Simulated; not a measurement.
C$_{2}$H$_{2}$O$_{3}$ (charge +1): geometry relaxation

- system: C$_{2}$H$_{2}$O$_{3}$, charge +1, multiplicity 2
- method: UKS PBE-D4/def2-SVP

The geometry comes from this level: GFN2-xTB. Figures and captions count atoms from 1; the log counts them from 0 in places.

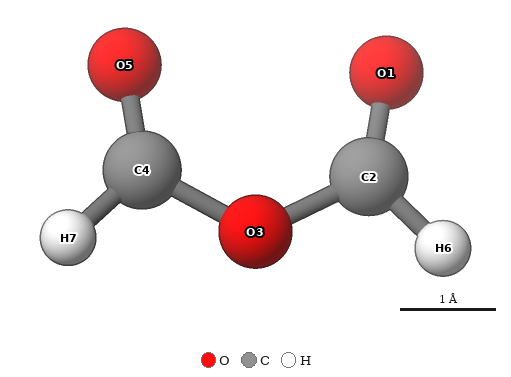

Figure 1. The input geometry (ball-and-stick view, seen at a tilt; atoms are numbered from 1 in the order of the input).

Input file:
```yaml
crystal:
  periodic: [false, false, false]
  atoms:
    - { symbol: O, position_ang: [-1.39352, 0.80769, 0.02242] }
    - { symbol: C, position_ang: [-1.18857, -0.35106, 0.12822] }
    - { symbol: O, position_ang: [0.01728, -0.98799, 0.10544] }
    - { symbol: C, position_ang: [1.20027, -0.32963, -0.0555] }
    - { symbol: O, position_ang: [1.36534, 0.83162, -0.19754] }
    - { symbol: H, position_ang: [-1.95497, -1.13187, 0.26675] }
    - { symbol: H, position_ang: [1.99326, -1.09558, -0.0288] }
magnetization:
  spin_polarized: true
  initial_magnetization: 1
total_charge: 1
basis:
  gaussian: { orbitals: def2-SVP }
hamiltonian:
  xc: pbe
  dispersion: d4
relax:
  f_tol: 0.03
  max_steps: 200
```

Machine: 4 threads of AMD EPYC (Zen 5), 128 GiB of memory available, shared host.

Run as:
```bash
dft run input.yaml --threads 4 --pin off --max-ram 10240MiB --backend cpu --events-out ev --progress --plain --runs-dir out
```

The program's output:
```
The last accepted step is kept in [file] (removed where the run ends without a failure and the disk answers)
Engine: dft, x86_64-unknown-linux-gnu
Functional definition: PBE
  parameter kappa = 0.804
  parameter beta = 0.06672455060314922
  exchange = pbe_x(kappa = kappa, mu = beta*pi^2/3)
  correlation = pbe_c(beta = beta)
861 factors; their error is unknown
mean field evaluation 1: about -8212.9925 eV, gradient 5.0e1 eV
mean field evaluation 2: about -8190.1781 eV, gradient 9.2e1 eV
mean field evaluation 4: about -8221.8452 eV, gradient 1.0e1 eV
mean field evaluation 8: about -8222.2116 eV, gradient 7.4e-2 eV
mean field evaluation 16: about -8222.1795 eV, gradient 1.2e-4 eV
mean field -8222.17953730 eV, -302.1595248025 hartree, gradient 1.5e-5 eV, S^2 0.753510; 1 other end points of the search recorded, 0 dependent functions left out
the calculation of the forces begins
reference -8222.17955893 eV, -302.1595255973 hartree; 19, 18 occupied and 61, 62 virtual orbitals, 861 factors
relax step   1: F+E_penalty+E_count = -8222.27329072 eV  Δ(F+E_penalty+E_count) = +0.000e0 eV  max|allowed force component| = 2.058e0 eV/Å  Δτ_max = 0.0000 Å  (76 SCF iters, accepted)
these checks for a lower state are left out or cut short: starts, cluster_reference, orbital_swaps, neighbouring_geometries, increment
861 factors; their error is unknown
mean field evaluation 32: about -8222.3451 eV, gradient 2.0e-5 eV
mean field -8222.34506993 eV, -302.1656080143 hartree, gradient 2.0e-5 eV, S^2 0.753798; 1 other end points of the search recorded, 0 dependent functions left out
the calculation of the forces begins
reference -8222.34509137 eV, -302.1656088023 hartree; 19, 18 occupied and 61, 62 virtual orbitals, 861 factors
relax step   2: F+E_penalty+E_count = -8222.43970413 eV  Δ(F+E_penalty+E_count) = -1.664e-1 eV  max|allowed force component| = 5.529e-1 eV/Å  Δτ_max = 0.0851 Å  (66 SCF iters, accepted)
these checks for a lower state are left out or cut short: starts, cluster_reference, orbital_swaps, neighbouring_geometries, increment
861 factors; their error is unknown
mean field -8222.43411901 eV, -302.1688805076 hartree, gradient 1.7e-5 eV, S^2 0.754221; 1 other end points of the search recorded, 0 dependent functions left out
the calculation of the forces begins
reference -8222.43414004 eV, -302.1688812803 hartree; 19, 18 occupied and 61, 62 virtual orbitals, 861 factors
relax step   3: F+E_penalty+E_count = -8222.53056640 eV  Δ(F+E_penalty+E_count) = -9.086e-2 eV  max|allowed force component| = 1.078e0 eV/Å  Δτ_max = 0.1932 Å  (65 SCF iters, accepted)
these checks for a lower state are left out or cut short: starts, cluster_reference, orbital_swaps, neighbouring_geometries, increment
861 factors; their error is unknown
mean field -8222.39769803 eV, -302.1675420613 hartree, gradient 1.3e-5 eV, S^2 0.754175; 0 other end points of the search recorded, 0 dependent functions left out
the calculation of the forces begins
reference -8222.39771891 eV, -302.1675428287 hartree; 19, 18 occupied and 61, 62 virtual orbitals, 861 factors
relax step   4: F+E_penalty+E_count = -8222.49438115 eV  Δ(F+E_penalty+E_count) = +3.619e-2 eV  max|allowed force component| = 1.439e0 eV/Å  Δτ_max = 0.0885 Å  (34 SCF iters, rejected (line search))
these checks for a lower state are left out or cut short: starts, cluster_reference, orbital_swaps, neighbouring_geometries, increment
861 factors; their error is unknown
mean field evaluation 64: about -8222.4738 eV, gradient 4.6e-4 eV
mean field -8222.47382361 eV, -302.1703396249 hartree, gradient 1.6e-5 eV, S^2 0.753999; 0 other end points of the search recorded, 0 dependent functions left out
the calculation of the forces begins
reference -8222.47384460 eV, -302.1703403962 hartree; 19, 18 occupied and 61, 62 virtual orbitals, 861 factors
relax step   5: F+E_penalty+E_count = -8222.57016018 eV  Δ(F+E_penalty+E_count) = -3.959e-2 eV  max|allowed force component| = 1.319e-1 eV/Å  Δτ_max = 0.0322 Å  (35 SCF iters, accepted)
these checks for a lower state are left out or cut short: starts, cluster_reference, orbital_swaps, neighbouring_geometries, increment
861 factors; their error is unknown
mean field -8222.47556003 eV, -302.1704034369 hartree, gradient 1.7e-5 eV, S^2 0.753994; 0 other end points of the search recorded, 0 dependent functions left out
the calculation of the forces begins
reference -8222.47558097 eV, -302.1704042064 hartree; 19, 18 occupied and 61, 62 virtual orbitals, 861 factors
relax step   6: F+E_penalty+E_count = -8222.57207848 eV  Δ(F+E_penalty+E_count) = -1.918e-3 eV  max|allowed force component| = 5.177e-2 eV/Å  Δτ_max = 0.0188 Å  (34 SCF iters, accepted)
these checks for a lower state are left out or cut short: starts, cluster_reference, orbital_swaps, neighbouring_geometries, increment
861 factors; their error is unknown
mean field -8222.47560049 eV, -302.1704049239 hartree, gradient 1.2e-5 eV, S^2 0.754000; 0 other end points of the search recorded, 0 dependent functions left out
the calculation of the forces begins
reference -8222.47562143 eV, -302.1704056934 hartree; 19, 18 occupied and 61, 62 virtual orbitals, 861 factors
relax step   7: F+E_penalty+E_count = -8222.57210515 eV  Δ(F+E_penalty+E_count) = -2.667e-5 eV  max|allowed force component| = 8.609e-2 eV/Å  Δτ_max = 0.0046 Å  (29 SCF iters, accepted)
these checks for a lower state are left out or cut short: starts, cluster_reference, orbital_swaps, neighbouring_geometries, increment
861 factors; their error is unknown
mean field -8222.47500650 eV, -302.1703830952 hartree, gradient 1.5e-5 eV, S^2 0.753995; 0 other end points of the search recorded, 0 dependent functions left out
the calculation of the forces begins
reference -8222.47502744 eV, -302.1703838645 hartree; 19, 18 occupied and 61, 62 virtual orbitals, 861 factors
relax step   8: F+E_penalty+E_count = -8222.57152899 eV  Δ(F+E_penalty+E_count) = +5.762e-4 eV  max|allowed force component| = 1.058e-1 eV/Å  Δτ_max = 0.0082 Å  (34 SCF iters, rejected (line search))
these checks for a lower state are left out or cut short: starts, cluster_reference, orbital_swaps, neighbouring_geometries, increment
861 factors; their error is unknown
mean field -8222.47586086 eV, -302.1704144924 hartree, gradient 1.8e-5 eV, S^2 0.753995; 0 other end points of the search recorded, 0 dependent functions left out
the calculation of the forces begins
reference -8222.47588180 eV, -302.1704152619 hartree; 19, 18 occupied and 61, 62 virtual orbitals, 861 factors
relax step   9: F+E_penalty+E_count = -8222.57235583 eV  Δ(F+E_penalty+E_count) = -2.507e-4 eV  max|allowed force component| = 1.298e-3 eV/Å  Δτ_max = 0.0024 Å  (29 SCF iters, accepted)
861 factors; their error is unknown
mean field evaluation 96: about -8184.4290 eV, gradient 9.9e1 eV
```

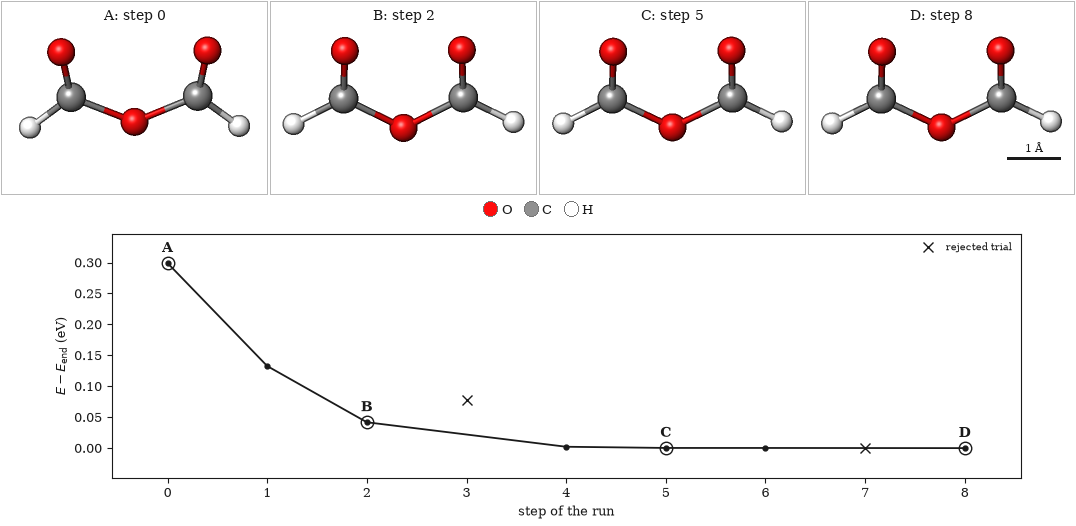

Figure 2. Frames of the relaxation (ball-and-stick view, seen at a tilt) above the curves, on which the letters mark them (the first geometry is step 0 here and step 1 in the log).

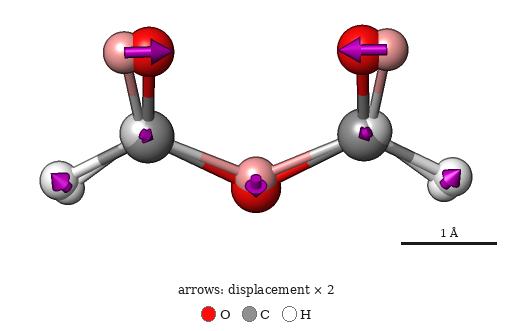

Figure 3. Start (faint) and end (solid) with the displacements as pink arrows, magnified 2 times (ball-and-stick view, seen at a tilt). The two geometries are laid on each other by the best rigid fit. The largest moves after the best rigid fit, 0.26 Å, are those of O1 and O5. By element the largest moves are O 0.26 Å, H 0.15 Å, C 0.08 Å. Distances before and after: C4–O5 1.181 → 1.215 Å, C2–H6 1.103 → 1.119 Å. Among the angles that change: C2–O3–C4 122.9° → 113.3°, O3–C2–H6 106.6° → 113.0°, O1–C2–O3 127.6° → 122.6°. Over 8 geometry steps the energy falls by 0.299 eV. The largest force component goes from 2.1 to 0.0013 eV/Å. The line search rejected the trial steps at points 3, 7 (counted from 0) and went back. (Atoms are counted from 1 in the order of the input.)

```
mean field -8222.47586086 eV, -302.1704144924 hartree, gradient 1.8e-5 eV, S^2 0.753995; 1 other end points of the search recorded, 0 dependent functions left out
the calculation of the forces begins
reference -8222.47588180 eV, -302.1704152619 hartree; 19, 18 occupied and 61, 62 virtual orbitals, 861 factors
Total energy: -8222.57237677 eV, -302.1739613866 hartree
Atom 0 at    -1.131963     0.812891    -0.002411 Å, force    -0.000737     0.000562    -0.000097 eV/Å
Atom 1 at    -1.127895    -0.395470     0.127908 Å, force     0.000492     0.000458     0.000172 eV/Å
Atom 2 at     0.019480    -1.130369     0.120736 Å, force     0.000077    -0.001298     0.000096 eV/Å
Atom 3 at     1.141224    -0.374978    -0.045634 Å, force    -0.000503     0.000395    -0.000197 eV/Å
Atom 4 at     1.103730     0.833079    -0.173419 Å, force     0.000703     0.000586    -0.000050 eV/Å
Atom 5 at    -2.047098    -1.019628     0.264819 Å, force    -0.000105    -0.000357    -0.000036 eV/Å
Atom 6 at     2.081613    -0.982345    -0.051008 Å, force     0.000073    -0.000346     0.000112 eV/Å
Dipole moment:     0.010573    -0.614633     0.065647 e Å
```

Trajectory as extended XYZ (Å, eV, eV/Å), 9 frames, from step=1 to step=9:
```
7
Properties=species:S:1:pos:R:3:forces:R:3 step=1 energy=-8222.27329
O    -1.3935    0.8077    0.0224    0.0345   2.0543  -0.2215
C    -1.1886   -0.3511    0.1282    0.7114  -1.4601   0.0983
O     0.0173   -0.9880    0.1054   -0.0033  -0.4403   0.0483
C     1.2003   -0.3296   -0.0555   -0.6563  -1.4716   0.2136
O     1.3653    0.8316   -0.1975   -0.1020   2.0576  -0.2177
H    -1.9550   -1.1319    0.2667   -0.7278  -0.3771   0.0954
H     1.9933   -1.0956   -0.0288    0.7434  -0.3628  -0.0164
7
Properties=species:S:1:pos:R:3:forces:R:3 step=2 energy=-8222.43970
O    -1.3107    0.8240    0.0115    0.3743   0.4428  -0.0779
C    -1.1686   -0.3636    0.1276    0.1049  -0.5529   0.0521
O     0.0181   -1.0418    0.1112   -0.0067   0.0287  -0.0030
C     1.1807   -0.3425   -0.0523   -0.0810  -0.5529   0.0674
O     1.2821    0.8471   -0.1900   -0.3889   0.4365  -0.0167
H    -1.9951   -1.1083    0.2693   -0.2124   0.0966   0.0061
H     2.0326   -1.0717   -0.0363    0.2098   0.1013  -0.0280
7
Properties=species:S:1:pos:R:3:forces:R:3 step=3 energy=-8222.53057
O    -1.1185    0.8306   -0.0077   -0.0279  -1.0756   0.1298
C    -1.1229   -0.3901    0.1274   -0.5670   0.2071   0.0043
O     0.0197   -1.1441    0.1223   -0.0126   0.6947  -0.0721
C     1.1360   -0.3698   -0.0459    0.5635   0.2204  -0.0573
O     1.0898    0.8511   -0.1720    0.0630  -1.0783   0.1030
H    -2.0576   -1.0359    0.2682    0.5420   0.5209  -0.0948
H     2.0927   -0.9986   -0.0513   -0.5611   0.5107  -0.0129
7
Properties=species:S:1:pos:R:3:forces:R:3 step=4 energy=-8222.49438 accepted=F
O    -1.0938    0.8228    0.0769   -0.5543  -0.7032  -0.0661
C    -1.1399   -0.4047    0.1437    1.3252   1.4387  -0.1669
O     0.0192   -1.1144    0.1201    0.0190  -0.8874   0.0894
C     1.1539   -0.3871   -0.0592   -1.3890   1.4047  -0.1267
O     1.0653    0.8246   -0.2528    0.5818  -0.6560   0.2072
H    -2.0445   -1.0231    0.2125   -0.5506  -0.2959   0.1218
H     2.0790   -0.9749   -0.0002    0.5679  -0.3009  -0.0586
7
Properties=species:S:1:pos:R:3:forces:R:3 step=5 energy=-8222.57016
O    -1.1470    0.8154   -0.0091    0.0255  -0.0555   0.0195
C    -1.1341   -0.3924    0.1273    0.1307   0.0531  -0.0234
O     0.0193   -1.1196    0.1196    0.0008  -0.0603   0.0058
C     1.1473   -0.3716   -0.0458   -0.1319   0.0530   0.0135
O     1.1187    0.8375   -0.1675   -0.0238  -0.0600  -0.0077
H    -2.0425   -1.0312    0.2702   -0.0271   0.0342  -0.0055
H     2.0774   -0.9950   -0.0539    0.0259   0.0355  -0.0022
7
Properties=species:S:1:pos:R:3:forces:R:3 step=6 energy=-8222.57208
O    -1.1297    0.8137   -0.0021   -0.0379   0.0085  -0.0122
C    -1.1284   -0.3949    0.1259    0.0518  -0.0073   0.0333
O     0.0195   -1.1293    0.1207    0.0003  -0.0215   0.0024
C     1.1417   -0.3740   -0.0438   -0.0513  -0.0157  -0.0315
O     1.1014    0.8337   -0.1739    0.0375   0.0121   0.0102
H    -2.0449   -1.0216    0.2656   -0.0244   0.0104  -0.0116
H     2.0794   -0.9845   -0.0514    0.0240   0.0135   0.0093
7
Properties=species:S:1:pos:R:3:forces:R:3 step=7 energy=-8222.57210
O    -1.1311    0.8124   -0.0018   -0.0082  -0.0245  -0.0112
C    -1.1278   -0.3969    0.1261   -0.0054   0.0861   0.0285
O     0.0195   -1.1294    0.1206    0.0014  -0.0854   0.0086
C     1.1412   -0.3760   -0.0436    0.0027   0.0785  -0.0442
O     1.1029    0.8324   -0.1738    0.0089  -0.0214   0.0154
H    -2.0480   -1.0182    0.2656   -0.0021  -0.0180  -0.0106
H     2.0825   -0.9811   -0.0519    0.0026  -0.0153   0.0135
7
Properties=species:S:1:pos:R:3:forces:R:3 step=8 energy=-8222.57153 accepted=F
O    -1.1294    0.8125   -0.0028   -0.0104   0.0119   0.0392
C    -1.1266   -0.3952    0.1339   -0.0213  -0.0173  -0.1058
O     0.0195   -1.1316    0.1209    0.0000  -0.0026   0.0009
C     1.1399   -0.3760   -0.0515    0.0214   0.0059   0.1050
O     1.1011    0.8327   -0.1730    0.0102   0.0041  -0.0402
H    -2.0477   -1.0186    0.2614    0.0058   0.0031   0.0378
H     2.0821   -0.9807   -0.0480   -0.0056  -0.0051  -0.0369
7
Properties=species:S:1:pos:R:3:forces:R:3 step=9 energy=-8222.57236
O    -1.1320    0.8129   -0.0024   -0.0007   0.0006  -0.0001
C    -1.1279   -0.3955    0.1279    0.0005   0.0005   0.0002
O     0.0195   -1.1304    0.1207    0.0001  -0.0013   0.0001
C     1.1412   -0.3750   -0.0456   -0.0005   0.0004  -0.0002
O     1.1037    0.8331   -0.1734    0.0007   0.0006  -0.0001
H    -2.0471   -1.0196    0.2648   -0.0001  -0.0004   0.0000
H     2.0816   -0.9823   -0.0510    0.0001  -0.0003   0.0001
```

Summary:

- outcome: converged
- total energy: −8222.5724 eV
- mean-field energy: −8222.4759 eV
- ⟨S²⟩: 0.754
- SCF solution under orbital rotations: stable
- largest force (length of the vector) at the end: 0.001 eV/Å
- wall time: 5.3 s (CPU time 19 s)
- peak memory: 0.18 GiB
